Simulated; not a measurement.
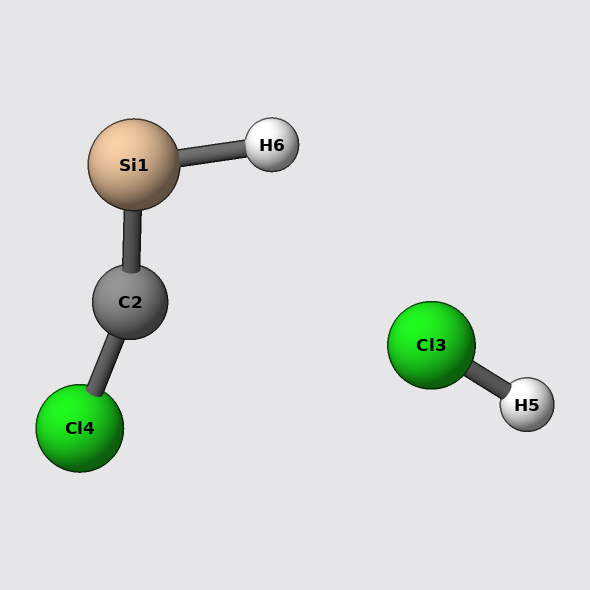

The questions are on Mulliken charges. The geometry was computed by an optimisation with PBE-D4/def2-SVP. No frequency run is at hand to confirm it as a minimum. Properties computed with RKS PBE-D4/def2-SVP.

Which atom carries the highest charge (most positive or least negative)?

H5 (0.14 e).

And the lowest?

Cl3 (−0.13 e).

Give the Mulliken charges atom by atom.

| atom | value (e) |
| --- | --- |
| Si1 | 0.04 |
| C2 | −0.12 |
| Cl3 | −0.13 |
| Cl4 | 0.06 |
| H5 | 0.14 |
| H6 | 0.00 |

Mulliken values depend strongly on the basis set and can even reverse the polarity of a bond.

Timing: the run behind this (6 atoms in its input) took 20 s (wall time) on 2 threads of Arm Neoverse V2. The host was shared with other jobs. The program was a development build.
